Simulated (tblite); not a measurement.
**Run report: C₂H₉NO₂Si₂, geometry relaxation**

C₂H₉NO₂Si₂, SMILES [SiH3]N[SiH]1OCCO1, computed with GFN2-xTB geometry optimisation, gas phase (tblite 0.8.0).

It belongs to a series of runs on one base structure; here: H on Si replaced by NHSiH3.

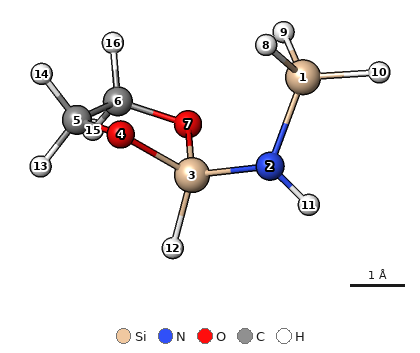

Figure 1. The structure as given in the input (ball-and-stick view, seen at a tilt; atoms are numbered from 1 in the order of the input).

### Input
```
{"job": {"kind": "relax", "xc": "GFN2-xTB", "basis": "xTB"}, "charge": 0, "multiplicity": 1}
Si     2.563500     0.144500     0.617800
N      1.674900    -1.075300    -0.322400
Si    -0.033100    -0.793200    -0.474300
O     -0.825100    -0.927700     1.047300
C     -1.924800    -0.151000     0.851400
C     -1.635700     1.008500    -0.018800
O     -0.487800     0.832500    -0.762000
H      2.477300    -0.267500     2.040800
H      1.929700     1.475100     0.547900
H      3.969400     0.248300     0.286800
H      2.168200    -1.427100    -1.152600
H     -0.728000    -1.604100    -1.472300
H     -2.746200    -0.784000     0.440300
H     -2.289200     0.230000     1.828200
H     -2.474300     1.114600    -0.749100
H     -1.646400     1.985300     0.547100
```

The first line tells a small driver script what to run in tblite; the rest is the geometry in Å.

Run on 1 CPU thread, shared host.

Run as:
```bash
OMP_NUM_THREADS=1 python <driver script> task.json out
```

### Output
```
step      E/eV     max force
  0    -639.56734    3.019
  1    -639.86007    1.156
  2    -639.93601    0.625
  3    -639.98774    0.551
  4    -640.02502    0.538
  5    -640.05566    0.490
  6    -640.08350    0.434
  7    -640.10661    0.347
  8    -640.12134    0.306
  9    -640.13362    0.292
 10    -640.14648    0.406
 11    -640.16080    0.365
 12    -640.17717    0.296
 13    -640.19575    0.390
 14    -640.21288    0.374
 15    -640.22337    0.260
 16    -640.22981    0.229
 17    -640.23484    0.180
 18    -640.23862    0.183
 19    -640.24218    0.152
 20    -640.24582    0.152
 21    -640.24958    0.139
 22    -640.25317    0.169
 23    -640.25581    0.137
 24    -640.25706    0.074
 25    -640.25788    0.064
 26    -640.25861    0.094
 27    -640.25924    0.083
 28    -640.25970    0.060
 29    -640.26009    0.051
 30    -640.26051    0.053
 31    -640.26093    0.067
 32    -640.26125    0.047
 33    -640.26147    0.031
 34    -640.26165    0.046
 35    -640.26188    0.048
 36    -640.26216    0.057
 37    -640.26246    0.054
 38    -640.26273    0.044
 39    -640.26297    0.047
 40    -640.26320    0.049
 41    -640.26345    0.050
 42    -640.26375    0.049
 43    -640.26408    0.048
 44    -640.26436    0.040
 45    -640.26452    0.024
 46    -640.26461    0.020
 47    -640.26471    0.028
 48    -640.26487    0.040
 49    -640.26515    0.049
 50    -640.26555    0.048
 51    -640.26599    0.051
 52    -640.26637    0.049
 53    -640.26670    0.040
 54    -640.26700    0.041
 55    -640.26723    0.032
 56    -640.26739    0.032
 57    -640.26752    0.026
 58    -640.26766    0.026
 59    -640.26782    0.028
 60    -640.26797    0.027
 61    -640.26811    0.037
 62    -640.26826    0.032
 63    -640.26841    0.029
 64    -640.26855    0.027
 65    -640.26865    0.026
 66    -640.26877    0.029
 67    -640.26893    0.033
 68    -640.26910    0.025
 69    -640.26921    0.022
 70    -640.26928    0.019
 71    -640.26935    0.019
 72    -640.26942    0.022
 73    -640.26947    0.019
 74    -640.26950    0.014
 75    -640.26952    0.011
 76    -640.26955    0.012
 77    -640.26959    0.013
 78    -640.26962    0.013
 79    -640.26964    0.008
```

### Trajectory as extended XYZ (Å, eV, eV/Å), 14 of the 80 frames kept, from step=0 to step=79
```
16
Properties=species:S:1:pos:R:3:forces:R:3 step=0 energy=-639.56734
Si    2.5635    0.1445    0.6178   -0.7130  -0.1640   0.6570
N     1.6749   -1.0753   -0.3224    0.1780   0.7220  -0.3630
Si   -0.0331   -0.7932   -0.4743    0.0070   0.7360   0.9070
O    -0.8251   -0.9277    1.0473    1.8220  -0.3160  -1.9400
C    -1.9248   -0.1510    0.8514   -1.8450  -0.5820   1.8260
C    -1.6357    1.0085   -0.0188   -1.3360   2.3240  -1.3890
O    -0.4878    0.8325   -0.7620    0.8290  -1.7930   0.5700
H     2.4773   -0.2675    2.0408   -0.0110  -0.0650  -0.2970
H     1.9297    1.4751    0.5479    0.1930  -0.1270  -0.1440
H     3.9694    0.2483    0.2868    0.1900  -0.1710  -0.3770
H     2.1682   -1.4271   -1.1526   -0.6940   0.2300   0.7100
H    -0.7280   -1.6041   -1.4723    0.2410  -0.0790   0.0720
H    -2.7462   -0.7840    0.4403    0.2790   0.3220   0.0150
H    -2.2892    0.2300    1.8282    0.1260  -0.3330  -0.1110
H    -2.4743    1.1146   -0.7491    0.1830   0.0620   0.2560
H    -1.6464    1.9853    0.5471    0.5500  -0.7680  -0.3910
16
Properties=species:S:1:pos:R:3:forces:R:3 step=6 energy=-640.08350
Si    2.5560    0.1616    0.6732   -0.0310   0.0420   0.1060
N     1.6684   -0.9487   -0.3231   -0.0730   0.0280  -0.0800
Si   -0.0208   -0.7760   -0.4734   -0.2230   0.2330   0.2900
O    -0.8065   -0.9270    0.9602    0.0620  -0.1950   0.0640
C    -1.9611   -0.1535    0.8895   -0.1750  -0.1240   0.0790
C    -1.6883    1.0307   -0.0571    0.0180   0.2930  -0.0550
O    -0.4949    0.7743   -0.7243   -0.0370   0.0090  -0.4060
H     2.4653   -0.3031    2.0540   -0.0060  -0.0570   0.0900
H     1.9580    1.4801    0.5297    0.0440   0.2340   0.0600
H     3.9403    0.2033    0.2288    0.1430  -0.1280  -0.1510
H     2.0985   -1.4164   -1.0969    0.1110  -0.0210   0.0730
H    -0.6498   -1.6257   -1.4613    0.1320  -0.2820  -0.2460
H    -2.7503   -0.7730    0.4551   -0.1870   0.0030   0.0890
H    -2.2628    0.1689    1.8935    0.1390  -0.0710  -0.1400
H    -2.5024    1.1506   -0.7920    0.1730  -0.0160   0.2430
H    -1.5572    1.9628    0.5000   -0.0880   0.0510  -0.0160
16
Properties=species:S:1:pos:R:3:forces:R:3 step=12 energy=-640.17717
Si    2.5588    0.1878    0.7010    0.2020   0.1640  -0.0130
N     1.6411   -0.8479   -0.3355    0.1600  -0.0570  -0.0180
Si   -0.0466   -0.7767   -0.4925    0.0200  -0.0420  -0.1700
O    -0.8381   -0.9630    0.9218   -0.1880  -0.0450   0.0010
C    -1.9788   -0.1610    0.8873   -0.0090   0.1090   0.0430
C    -1.6886    1.0459   -0.0547   -0.2230  -0.1330   0.0240
O    -0.5597    0.7408   -0.8134   -0.1090   0.1380   0.1270
H     2.4624   -0.3277    2.0775    0.0420   0.1060  -0.1070
H     2.0193    1.5525    0.5694    0.1430  -0.1110   0.1370
H     3.9321    0.1210    0.1607   -0.1750  -0.0120   0.1320
H     2.1026   -1.4126   -1.0186    0.0910  -0.0720   0.0040
H    -0.5177   -1.7086   -1.4994   -0.0130  -0.1340  -0.1250
H    -2.8220   -0.7529    0.4972    0.1480   0.1540   0.0080
H    -2.2158    0.1413    1.9089    0.0140   0.1170  -0.0050
H    -2.5190    1.1822   -0.7467   -0.2390   0.0790  -0.0050
H    -1.5377    1.9878    0.4932    0.1370  -0.2600  -0.0330
16
Properties=species:S:1:pos:R:3:forces:R:3 step=18 energy=-640.23862
Si    2.5763    0.2122    0.7016    0.0240  -0.0140  -0.0150
N     1.6387   -0.7863   -0.3578   -0.0110   0.0180  -0.0320
Si   -0.0594   -0.7872   -0.5415    0.0170  -0.0740  -0.0810
O    -0.8892   -1.0035    0.8580   -0.0130   0.0630  -0.0530
C    -1.9960   -0.1537    0.8924    0.0030  -0.0160  -0.0730
C    -1.7318    1.0366   -0.0610    0.0640  -0.0640   0.0130
O    -0.6397    0.7127   -0.8666   -0.0600  -0.1100  -0.0760
H     2.4809   -0.3042    2.0693    0.0270   0.0200   0.0580
H     2.1103    1.5993    0.6503    0.0260  -0.0150  -0.0030
H     3.9239    0.0615    0.1498    0.0720   0.0570   0.0690
H     2.1389   -1.4277   -0.9449   -0.0960  -0.0020   0.0260
H    -0.4176   -1.7882   -1.5488   -0.0390   0.1560   0.0870
H    -2.8678   -0.7054    0.5323   -0.1090  -0.0690   0.0630
H    -2.1743    0.1733    1.9193    0.0540  -0.0230  -0.0090
H    -2.6046    1.2239   -0.6935    0.0000   0.0140   0.0070
H    -1.4963    1.9455    0.4973    0.0420   0.0570   0.0200
16
Properties=species:S:1:pos:R:3:forces:R:3 step=24 energy=-640.25706
Si    2.5971    0.2152    0.7083   -0.0350  -0.0190   0.0200
N     1.6370   -0.7420   -0.3741   -0.0290  -0.0070   0.0140
Si   -0.0638   -0.7872   -0.5641   -0.0300   0.0170  -0.0040
O    -0.9150   -1.0192    0.8185    0.0370  -0.0640  -0.0020
C    -2.0117   -0.1603    0.8830    0.0560  -0.0150   0.0320
C    -1.7462    1.0263   -0.0710    0.0030  -0.0020  -0.0200
O    -0.7030    0.6756   -0.9280   -0.0090   0.0000  -0.0380
H     2.5021   -0.2847    2.0857    0.0100  -0.0180  -0.0040
H     2.1601    1.6106    0.6781   -0.0210   0.0090  -0.0400
H     3.9525    0.0633    0.1787    0.0510   0.0090   0.0250
H     2.1168   -1.4440   -0.9075    0.0020   0.0260   0.0390
H    -0.4052   -1.7840   -1.5657   -0.0270  -0.0110  -0.0480
H    -2.9136   -0.7047    0.5768    0.0580   0.0250  -0.0050
H    -2.1306    0.1710    1.9162   -0.0330   0.0230   0.0350
H    -2.6346    1.2528   -0.6666   -0.0160   0.0320   0.0070
H    -1.4494    1.9202    0.4879   -0.0170  -0.0050  -0.0110
16
Properties=species:S:1:pos:R:3:forces:R:3 step=30 energy=-640.26051
Si    2.5978    0.2146    0.7122   -0.0270  -0.0060   0.0160
N     1.6295   -0.7376   -0.3695    0.0200  -0.0070   0.0060
Si   -0.0701   -0.7902   -0.5755    0.0110   0.0380   0.0360
O    -0.9096   -1.0251    0.8140    0.0130   0.0280   0.0060
C    -2.0024   -0.1614    0.8872   -0.0220   0.0110  -0.0070
C    -1.7465    1.0240   -0.0732   -0.0150   0.0260   0.0060
O    -0.7175    0.6676   -0.9449   -0.0170   0.0070   0.0020
H     2.5081   -0.2891    2.0903   -0.0030   0.0070  -0.0290
H     2.1576    1.6096    0.6654   -0.0130  -0.0100  -0.0120
H     3.9644    0.0701    0.1985   -0.0320  -0.0050   0.0170
H     2.1131   -1.4425   -0.8940    0.0180  -0.0110   0.0040
H    -0.4167   -1.7797   -1.5816   -0.0040  -0.0260  -0.0420
H    -2.9043   -0.7035    0.5816    0.0050  -0.0070  -0.0020
H    -2.1265    0.1733    1.9207    0.0350  -0.0100  -0.0230
H    -2.6412    1.2611   -0.6577    0.0040  -0.0250   0.0330
H    -1.4433    1.9178    0.4827    0.0260  -0.0110  -0.0120
16
Properties=species:S:1:pos:R:3:forces:R:3 step=36 energy=-640.26216
Si    2.5877    0.2144    0.7158    0.0170   0.0060  -0.0220
N     1.6289   -0.7432   -0.3673    0.0050  -0.0160  -0.0290
Si   -0.0702   -0.7871   -0.5817    0.0040  -0.0210  -0.0360
O    -0.8984   -1.0179    0.8145   -0.0080   0.0120  -0.0100
C    -1.9962   -0.1604    0.8875    0.0100   0.0100   0.0100
C    -1.7465    1.0257   -0.0724    0.0070  -0.0090   0.0020
O    -0.7286    0.6656   -0.9563   -0.0050  -0.0070   0.0030
H     2.5058   -0.2906    2.0893   -0.0330  -0.0010   0.0470
H     2.1456    1.6065    0.6527   -0.0250   0.0130   0.0070
H     3.9581    0.0717    0.2160   -0.0020  -0.0040  -0.0110
H     2.1187   -1.4481   -0.8867   -0.0160  -0.0020   0.0030
H    -0.4206   -1.7740   -1.5944    0.0180   0.0180   0.0190
H    -2.8969   -0.7060    0.5830    0.0240  -0.0010   0.0100
H    -2.1152    0.1741    1.9205   -0.0010  -0.0020   0.0090
H    -2.6498    1.2603   -0.6430    0.0090   0.0180   0.0040
H    -1.4302    1.9180    0.4788   -0.0040  -0.0150  -0.0060
16
Properties=species:S:1:pos:R:3:forces:R:3 step=43 energy=-640.26408
Si    2.5730    0.2134    0.7198    0.0090   0.0120  -0.0120
N     1.6311   -0.7434   -0.3794   -0.0130   0.0170   0.0000
Si   -0.0681   -0.7834   -0.5981   -0.0050  -0.0330  -0.0230
O    -0.8816   -1.0100    0.8070    0.0230  -0.0210   0.0200
C    -1.9814   -0.1571    0.8919    0.0160  -0.0280   0.0010
C    -1.7436    1.0258   -0.0717    0.0130   0.0020   0.0020
O    -0.7505    0.6564   -0.9796    0.0210   0.0020  -0.0070
H     2.4733   -0.2799    2.1002   -0.0190   0.0060  -0.0160
H     2.1170    1.6030    0.6479    0.0030  -0.0200   0.0030
H     3.9477    0.0680    0.2290   -0.0220   0.0090   0.0170
H     2.1189   -1.4658   -0.8761   -0.0040   0.0090   0.0000
H    -0.4092   -1.7702   -1.6121   -0.0030  -0.0010   0.0110
H    -2.8789   -0.7100    0.5961   -0.0300   0.0000  -0.0020
H    -2.0930    0.1761    1.9261    0.0050   0.0070   0.0060
H    -2.6561    1.2744   -0.6188   -0.0200   0.0050  -0.0260
H    -1.4063    1.9117    0.4739    0.0260   0.0330   0.0240
16
Properties=species:S:1:pos:R:3:forces:R:3 step=49 energy=-640.26515
Si    2.5616    0.2148    0.7182   -0.0380   0.0000   0.0310
N     1.6286   -0.7395   -0.3901    0.0100   0.0070   0.0020
Si   -0.0697   -0.7892   -0.6060    0.0010   0.0290   0.0330
O    -0.8700   -1.0107    0.8084   -0.0270  -0.0060  -0.0250
C    -1.9707   -0.1587    0.8946   -0.0150   0.0200  -0.0030
C    -1.7355    1.0273   -0.0693    0.0100  -0.0100  -0.0040
O    -0.7482    0.6539   -0.9830   -0.0050  -0.0090  -0.0030
H     2.4447   -0.2747    2.0994   -0.0040   0.0020  -0.0280
H     2.0993    1.6002    0.6446    0.0020   0.0180  -0.0050
H     3.9380    0.0713    0.2395    0.0160   0.0040   0.0060
H     2.1176   -1.4679   -0.8751    0.0220  -0.0160  -0.0220
H    -0.4103   -1.7760   -1.6169   -0.0210  -0.0220  -0.0080
H    -2.8720   -0.7092    0.6018    0.0110   0.0030  -0.0070
H    -2.0811    0.1752    1.9286    0.0120   0.0070   0.0110
H    -2.6510    1.2795   -0.6144    0.0370  -0.0060   0.0280
H    -1.3888    1.9124    0.4758   -0.0110  -0.0210  -0.0070
16
Properties=species:S:1:pos:R:3:forces:R:3 step=55 energy=-640.26723
Si    2.5220    0.2248    0.7165    0.0190   0.0010  -0.0100
N     1.6294   -0.7329   -0.4226    0.0010  -0.0190   0.0130
Si   -0.0708   -0.8024   -0.6248    0.0060  -0.0180  -0.0050
O    -0.8597   -1.0226    0.7963    0.0010  -0.0120   0.0060
C    -1.9481   -0.1571    0.9014    0.0060  -0.0080  -0.0050
C    -1.7097    1.0250   -0.0636   -0.0150   0.0120   0.0080
O    -0.7498    0.6396   -1.0001   -0.0080  -0.0100   0.0120
H     2.3710   -0.2654    2.0915   -0.0180  -0.0090   0.0200
H     2.0607    1.6108    0.6331   -0.0060   0.0010  -0.0150
H     3.9152    0.0862    0.2859    0.0050   0.0050  -0.0070
H     2.1262   -1.4755   -0.8792    0.0080   0.0230  -0.0070
H    -0.4274   -1.7955   -1.6259    0.0090   0.0040   0.0100
H    -2.8576   -0.6985    0.6181   -0.0090   0.0160   0.0070
H    -2.0397    0.1774    1.9380    0.0100  -0.0120  -0.0190
H    -2.6306    1.2941   -0.5866   -0.0220   0.0200  -0.0130
H    -1.3387    1.9011    0.4781    0.0110   0.0080   0.0050
16
Properties=species:S:1:pos:R:3:forces:R:3 step=61 energy=-640.26811
Si    2.5113    0.2287    0.7176    0.0070  -0.0010  -0.0060
N     1.6305   -0.7359   -0.4254   -0.0140   0.0010   0.0180
Si   -0.0702   -0.8109   -0.6293   -0.0030  -0.0040  -0.0160
O    -0.8612   -1.0329    0.7899   -0.0080   0.0050  -0.0060
C    -1.9410   -0.1576    0.9019   -0.0100   0.0010   0.0180
C    -1.7027    1.0259   -0.0609    0.0140  -0.0120   0.0000
O    -0.7542    0.6297   -1.0045    0.0190   0.0070  -0.0260
H     2.3357   -0.2636    2.0902    0.0030   0.0110   0.0010
H     2.0472    1.6144    0.6220    0.0050  -0.0150  -0.0050
H     3.9099    0.0939    0.2998   -0.0180   0.0030   0.0080
H     2.1366   -1.4683   -0.8876   -0.0040   0.0110  -0.0160
H    -0.4292   -1.8060   -1.6265    0.0180   0.0030  -0.0020
H    -2.8588   -0.6879    0.6268   -0.0140  -0.0120  -0.0040
H    -2.0189    0.1745    1.9387   -0.0100   0.0120   0.0340
H    -2.6251    1.3079   -0.5764    0.0050  -0.0050   0.0030
H    -1.3175    1.8970    0.4799    0.0090  -0.0040  -0.0010
16
Properties=species:S:1:pos:R:3:forces:R:3 step=67 energy=-640.26893
Si    2.5001    0.2305    0.7190   -0.0230   0.0010   0.0230
N     1.6261   -0.7422   -0.4207    0.0000   0.0050   0.0020
Si   -0.0726   -0.8195   -0.6360   -0.0090   0.0060   0.0250
O    -0.8674   -1.0427    0.7816    0.0010  -0.0040   0.0030
C    -1.9377   -0.1572    0.9065    0.0030   0.0080  -0.0170
C    -1.6925    1.0250   -0.0581    0.0010  -0.0040  -0.0070
O    -0.7563    0.6214   -1.0123   -0.0140  -0.0150   0.0150
H     2.3045   -0.2554    2.0914    0.0150   0.0170  -0.0040
H     2.0377    1.6148    0.6086    0.0000   0.0110   0.0030
H     3.9010    0.1002    0.3137    0.0080  -0.0110   0.0030
H     2.1429   -1.4518   -0.9046    0.0000  -0.0130  -0.0250
H    -0.4190   -1.8181   -1.6315   -0.0030  -0.0050  -0.0210
H    -2.8637   -0.6784    0.6378    0.0110   0.0060   0.0030
H    -2.0043    0.1742    1.9460    0.0020   0.0010  -0.0170
H    -2.6158    1.3186   -0.5661    0.0130   0.0000   0.0120
H    -1.2905    1.8896    0.4808   -0.0060  -0.0030   0.0010
16
Properties=species:S:1:pos:R:3:forces:R:3 step=73 energy=-640.26947
Si    2.4876    0.2327    0.7216    0.0030   0.0000  -0.0080
N     1.6235   -0.7485   -0.4192   -0.0010  -0.0050  -0.0020
Si   -0.0751   -0.8286   -0.6395    0.0020  -0.0030  -0.0050
O    -0.8692   -1.0503    0.7782   -0.0010  -0.0030   0.0000
C    -1.9325   -0.1568    0.9081    0.0000  -0.0040   0.0050
C    -1.6846    1.0230   -0.0568   -0.0030   0.0020   0.0080
O    -0.7630    0.6094   -1.0196   -0.0010   0.0000  -0.0060
H     2.2867   -0.2413    2.0963   -0.0020   0.0050   0.0060
H     2.0286    1.6181    0.6006   -0.0010   0.0000   0.0020
H     3.8930    0.1007    0.3309   -0.0020  -0.0110  -0.0040
H     2.1440   -1.4428   -0.9224    0.0020   0.0170   0.0090
H    -0.4139   -1.8228   -1.6433   -0.0070   0.0060   0.0070
H    -2.8637   -0.6715    0.6464    0.0020  -0.0030  -0.0050
H    -1.9905    0.1769    1.9469    0.0000  -0.0030   0.0020
H    -2.6095    1.3287   -0.5530   -0.0030  -0.0010  -0.0100
H    -1.2692    1.8820    0.4808    0.0090   0.0020   0.0000
16
Properties=species:S:1:pos:R:3:forces:R:3 step=79 energy=-640.26964
Si    2.4844    0.2343    0.7225    0.0050   0.0020   0.0040
N     1.6211   -0.7493   -0.4161    0.0000   0.0040   0.0040
Si   -0.0766   -0.8323   -0.6401    0.0010   0.0000  -0.0040
O    -0.8717   -1.0547    0.7766    0.0060   0.0050   0.0000
C    -1.9316   -0.1574    0.9090    0.0000  -0.0010  -0.0020
C    -1.6819    1.0223   -0.0558    0.0010  -0.0010  -0.0030
O    -0.7660    0.6044   -1.0225    0.0030   0.0030   0.0010
H     2.2807   -0.2327    2.0991   -0.0040   0.0000   0.0040
H     2.0278    1.6204    0.5992    0.0050   0.0040  -0.0020
H     3.8892    0.0932    0.3326   -0.0010  -0.0010   0.0000
H     2.1477   -1.4317   -0.9284    0.0000  -0.0050  -0.0060
H    -0.4144   -1.8248   -1.6448   -0.0060  -0.0050  -0.0010
H    -2.8644   -0.6692    0.6473   -0.0030  -0.0010   0.0020
H    -1.9862    0.1750    1.9484   -0.0050   0.0000  -0.0020
H    -2.6062    1.3322   -0.5511   -0.0020   0.0000   0.0070
H    -1.2597    1.8792    0.4803   -0.0010  -0.0040  -0.0010
```

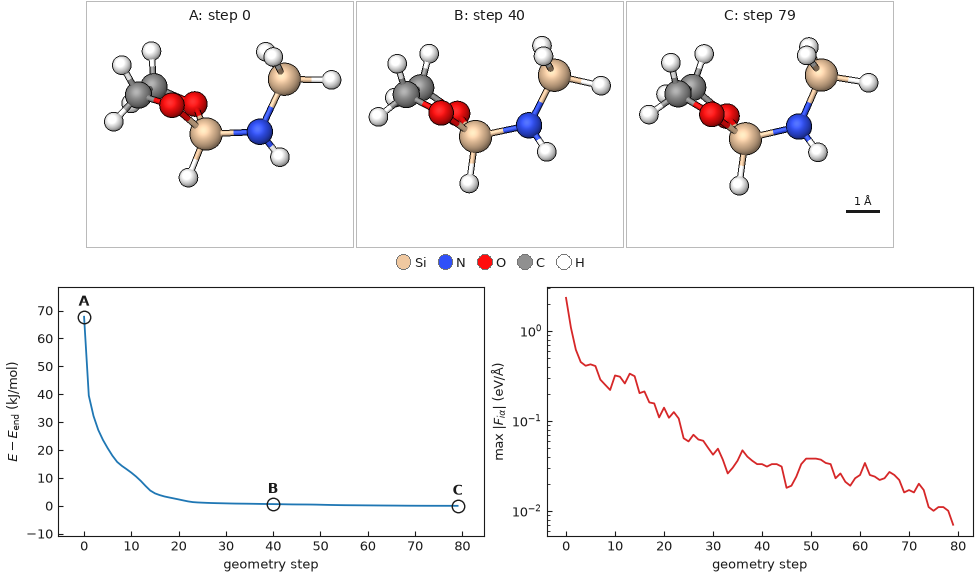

Figure 2. Frames of the relaxation (ball-and-stick view, seen at a tilt) above the curves, on which the letters mark them (steps are counted from 0).

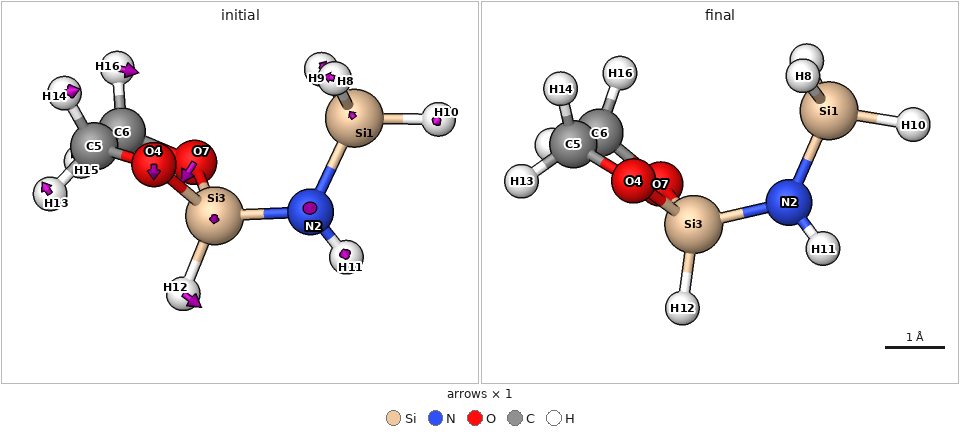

Figure 3. Before (left) and after (right) the relaxation, at one scale (ball-and-stick view, seen at a tilt). The pink arrows give the displacements, at true length. The energy falls by 67.8 kJ/mol in 79 geometry steps. Largest force component: 2.3 eV/Å at the start, 0.007 eV/Å at the end. O7 moves most after the best rigid fit: 0.45 Å. Largest moves by element: O 0.45 Å, H 0.42 Å, N 0.34 Å, Si 0.17 Å, C 0.06 Å. Among the contacts that change: Si3–O4 1.721 → 1.640 Å, Si3–O7 1.712 → 1.639 Å, C5–C6 1.478 → 1.544 Å, Si1–N2 1.778 → 1.735 Å. Among the angles that change: Si1–N2–Si3 115.2° → 127.3°, N2–Si1–H10 114.4° → 104.4°, Si3–O4–C5 101.5° → 111.3°. (Atoms are counted from 1 in the order of the input.)

### Summary

| quantity | value |
| --- | --- |
| outcome | converged |
| total energy | −640.2696 eV |
| wall time | 0.56 s |
| peak memory | 0.18 GiB |

Hardware used: one thread of Arm Neoverse V1. The machine was shared with other jobs.
